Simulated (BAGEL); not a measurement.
# C2H2FGe (SMILES C#[C][GeH][F]) at ROHF/cc-pVDZ (density fitting with qzvpp-jkfit)

What is the energy change on altering one bond length of C2H2FGe at ROHF/cc-pVDZ (density fitting with qzvpp-jkfit)? 

Program for the calculation: BAGEL 1.2.2.

### 1 Starting point

C2H2FGe has 6 atoms, charge 0, and is taken as a doublet. SMILES: `C#[C][GeH][F]`. The shape is that of a PBE0-D4/def2-TZVP optimisation.

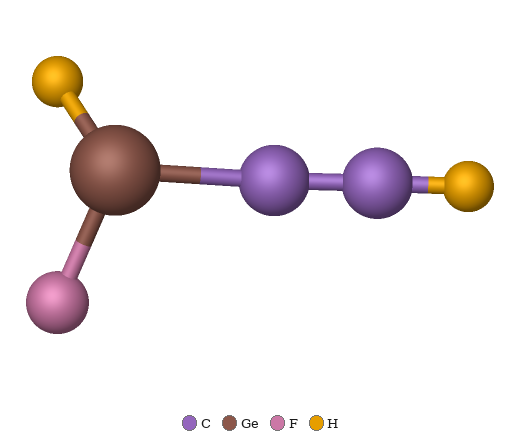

The structure, seen from a chosen angle (carbon purple, germanium brown, fluorine pink, hydrogen amber).

### 2 A single-point energy at ROHF/cc-pVDZ (density fitting with qzvpp-jkfit)

The input, input.json:

```json
{ "bagel" : [

{
  "title" : "molecule",
  "basis" : "cc-pvdz.json",
  "df_basis" : "qzvpp-jkfit",
  "angstrom" : "true",
  "geometry" : [
    { "atom" : "C", "xyz" : [   -0.259200,    0.074500,   -1.769000 ] },
    { "atom" : "C", "xyz" : [    0.006200,    0.034600,   -0.591400 ] },
    { "atom" : "Ge", "xyz" : [    0.661100,   -0.021100,    1.180400 ] },
    { "atom" : "F", "xyz" : [   -0.021800,   -1.442400,    1.919600 ] },
    { "atom" : "H", "xyz" : [   -0.516900,    0.107000,   -2.803300 ] },
    { "atom" : "H", "xyz" : [    0.172500,    1.183400,    2.017600 ] }
  ]
},
{
  "title" : "rohf",
  "charge" : 0,
  "nopen" : 1
},
{
  "title" : "print",
  "file" : "orbitals.molden",
  "orbitals" : "true"
}

]}
```

The basis set cc-pVDZ is read from a file made from the Basis Set Exchange's data (not shown).

Started as:

```sh
$ BAGEL_NUM_THREADS=1 BAGEL input.json > input.out
```

Output:

```text
* using 1 threads per process

  ===============================================================
  ===============================================================

  *** Geometry ***

  { "atom" : "C", "xyz" : [     -0.489817,      0.140785,     -3.342926 ] },
  { "atom" : "C", "xyz" : [      0.011716,      0.065385,     -1.117584 ] },
  { "atom" : "Ge", "xyz" : [      1.249298,     -0.039873,      2.230633 ] },
  { "atom" : "F", "xyz" : [     -0.041196,     -2.725741,      3.627518 ] },
  { "atom" : "H", "xyz" : [     -0.976799,      0.202201,     -5.297469 ] },
  { "atom" : "H", "xyz" : [      0.325978,      2.236302,      3.812711 ] },

  Number of auxiliary basis functions:      529

  Since a DF basis is specified, we compute 2- and 3-index integrals:
    o Being stored without compression. Storage requirement is 0.026 GB

  Number of basis functions:       79
  Number of electrons      :       55

    * METHOD: MOLECULE                             0.25

  *** Open-shell HF ***

  === Nuclear Repulsion ===
   231.0575954020

      * DIIS with orbital gradients will be used.

  === ROHF iteration (cc-pvdz.json) ===
      0      -2251.39043297          0.03314923           0.15
      1      -2251.53451476          0.02163531           0.15
      2      -2251.58298603          0.01308720           0.15
      3      -2251.61599639          0.00189314           0.15
      4      -2251.61691159          0.00091818           0.15
      5      -2251.61722447          0.00030584           0.15
      6      -2251.61730590          0.00012059           0.15
      7      -2251.61732567          0.00004201           0.14
      8      -2251.61733265          0.00001040           0.14
      9      -2251.61733691          0.00000637           0.14
     10      -2251.61733688          0.00000243           0.14
     11      -2251.61733693          0.00000121           0.14
     12      -2251.61733692          0.00000055           0.15
     13      -2251.61733691          0.00000027           0.15
     14      -2251.61733691          0.00000015           0.14
     15      -2251.61733691          0.00000006           0.15
     16      -2251.61733691          0.00000004           0.14
     17      -2251.61733691          0.00000001           0.15
     18      -2251.61733691          0.00000001           0.15
    * SCF iteration converged.

    * S^2 (ROHF) is 0.7500

    * Permanent dipole moment:
           (   -0.415047,    -0.758905,     0.640469) a.u.

    * METHOD: ROHF                                 2.95

    * METHOD: PRINT                                0.01

  ===============================================================
```

Run time: 3.6 s. Hardware: 1 thread of Arm Neoverse V2, shared host; peak memory 0.13 GiB.

### 3 The distorted shape, same level

The input, job.json:

```json
{ "bagel" : [

{
  "title" : "molecule",
  "basis" : "cc-pvdz.json",
  "df_basis" : "qzvpp-jkfit",
  "angstrom" : true,
  "geometry" : [
    { "atom" : "C", "xyz" : [   -0.112633,   -0.286817,   -2.020137 ] },
    { "atom" : "C", "xyz" : [    0.152767,   -0.326717,   -0.842537 ] },
    { "atom" : "Ge", "xyz" : [    0.807667,   -0.382417,    0.929263 ] },
    { "atom" : "F", "xyz" : [    0.124767,   -1.803717,    1.668463 ] },
    { "atom" : "H", "xyz" : [   -0.370333,   -0.254317,   -3.054437 ] },
    { "atom" : "H", "xyz" : [    0.172500,    1.183400,    2.017600 ] }
  ]
},
{ "title" : "rohf", "nopen" : 1 },
{ "title" : "print", "file" : "orbitals.molden", "orbitals" : true }

]}
```

The basis set cc-pVDZ is read from a file made from the Basis Set Exchange's data (not shown).

Started as:

```sh
$ BAGEL_NUM_THREADS=1 BAGEL job.json > job.out
```

Output:

```text
* using 1 threads per process

  ===============================================================
  ===============================================================

  *** Geometry ***

  { "atom" : "C", "xyz" : [     -0.212846,     -0.542006,     -3.817506 ] },
  { "atom" : "C", "xyz" : [      0.288688,     -0.617406,     -1.592164 ] },
  { "atom" : "Ge", "xyz" : [      1.526269,     -0.722663,      1.756053 ] },
  { "atom" : "F", "xyz" : [      0.235775,     -3.408531,      3.152938 ] },
  { "atom" : "H", "xyz" : [     -0.699828,     -0.480589,     -5.772049 ] },
  { "atom" : "H", "xyz" : [      0.325978,      2.236302,      3.812711 ] },

  Number of auxiliary basis functions:      529

  Since a DF basis is specified, we compute 2- and 3-index integrals:
    o Being stored without compression. Storage requirement is 0.026 GB

  Number of basis functions:       79
  Number of electrons      :       55

    * METHOD: MOLECULE                             0.24

  *** Open-shell HF ***

  === Nuclear Repulsion ===
   228.1069751970

      * DIIS with orbital gradients will be used.

  === ROHF iteration (cc-pvdz.json) ===
      0      -2251.35658414          0.03270486           0.14
      1      -2251.49121476          0.02169586           0.13
      2      -2251.53871554          0.01345885           0.14
      3      -2251.57381787          0.00184099           0.14
      4      -2251.57493698          0.00101695           0.14
      5      -2251.57550322          0.00048879           0.14
      6      -2251.57575589          0.00029021           0.14
      7      -2251.57586729          0.00013972           0.14
      8      -2251.57591162          0.00004214           0.14
      9      -2251.57595274          0.00002494           0.15
     10      -2251.57595499          0.00001409           0.14
     11      -2251.57595529          0.00000777           0.14
     12      -2251.57595551          0.00000428           0.14
     13      -2251.57595572          0.00000176           0.14
     14      -2251.57595580          0.00000073           0.14
     15      -2251.57595587          0.00000029           0.13
     16      -2251.57595589          0.00000018           0.13
     17      -2251.57595589          0.00000009           0.14
     18      -2251.57595590          0.00000005           0.14
     19      -2251.57595590          0.00000002           0.14
     20      -2251.57595590          0.00000001           0.14
     21      -2251.57595590          0.00000001           0.13
    * SCF iteration converged.

    * S^2 (ROHF) is 0.7500

    * Permanent dipole moment:
           (   -0.466470,    -0.484294,     0.914304) a.u.

    * METHOD: ROHF                                 3.22

    * METHOD: PRINT                                0.01

  ===============================================================
```

It took 3.6 s on 1 thread of Arm Neoverse V2, shared host; peak memory 0.13 GiB.

### 4 What came out

At ROHF/cc-pVDZ (density fitting with qzvpp-jkfit):

| quantity | value |
| --- | --- |
| first shape: total energy | -2251.61734 Eh |
| first shape: dipole moment | 2.74 D |
| first shape: ⟨S²⟩ | 0.750 |
| distorted shape: total energy | -2251.57596 Eh |
| distorted shape: dipole moment | 2.88 D |
| distorted shape: ⟨S²⟩ | 0.750 |
| energy change with the Ge3–H6 bond stretched from 1.546 to 2.010 Å | 1.126 eV |

**Reading.** With the Ge3–H6 bond stretched from 1.546 to 2.010 Å the energy rises by 1.13 eV (109 kJ/mol). The first shape isn't relaxed at this level, so the change isn't measured from a minimum.
